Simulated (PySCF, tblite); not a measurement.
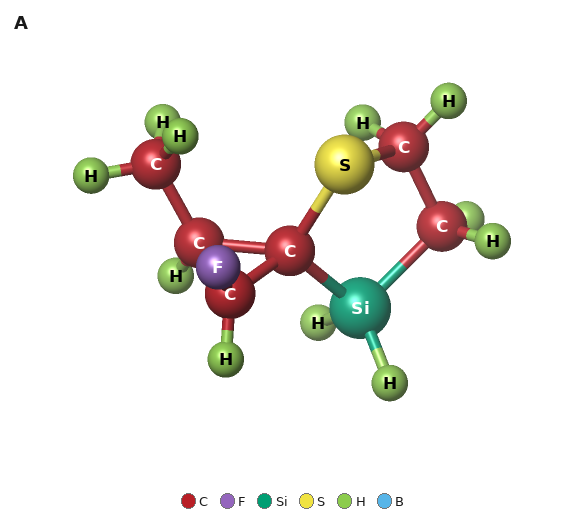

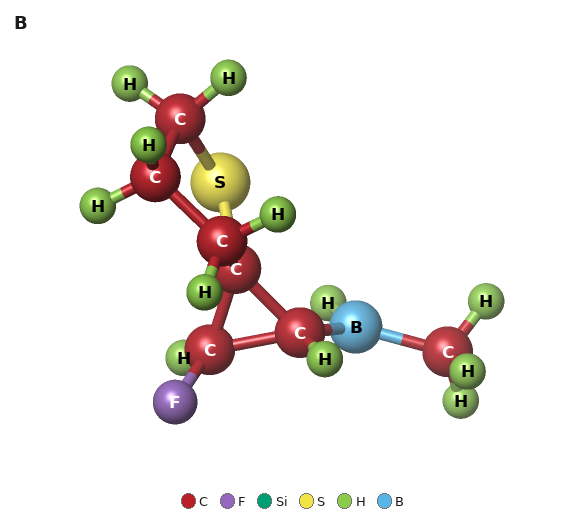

Two related species, optimised with GFN2-xTB; properties computed with PySCF 2.14.0. Both: charge 0, singlet.

**What are A and B?**

A is C6H11FSSi (C[C@@H]1[C@H](F)[C@@]12[SiH2]CCS2), B is C7H12BFS (CB[C@@H]1[C@@H](F)[C@@]12CCCS2).

Compare them. With PBE0/pcSseg-1: dipole moment (D), HOMO–LUMO gap (eV), HOMO energy (Kohn–Sham orbital) (eV), shielding of S (ppm), Hirshfeld charge of S (e), IAO charge of S (e). With GFN2-xTB: mean S–C length (Å).

```
                            quantity      A      B
                   dipole moment (D)   3.00   1.72
                  HOMO–LUMO gap (eV)   6.53   5.28
HOMO energy (Kohn–Sham orbital) (eV)  −6.27  −6.22
                shielding of S (ppm)  470.8  467.3
           Hirshfeld charge of S (e)   0.02   0.00
                 IAO charge of S (e)   0.09   0.05
                 mean S–C length (Å)  1.819  1.823
```

Each is one conformer, and GFN2-xTB frequency runs at these geometries show minima.

The geometry is semi-empirical. Around B, Si such bond lengths and angles can be off by a tenth of an ångström or more and by several degrees, and values that hang on the shape move with them.

Wall-clock times with 20 to 22 atoms in the input: PBE0/pcSseg-1 NMR shielding in PySCF (2 runs), 1.8 to 2.1 min each. They ran on one thread of Arm Neoverse N1. The hosts were shared with other jobs, which can slow a run.
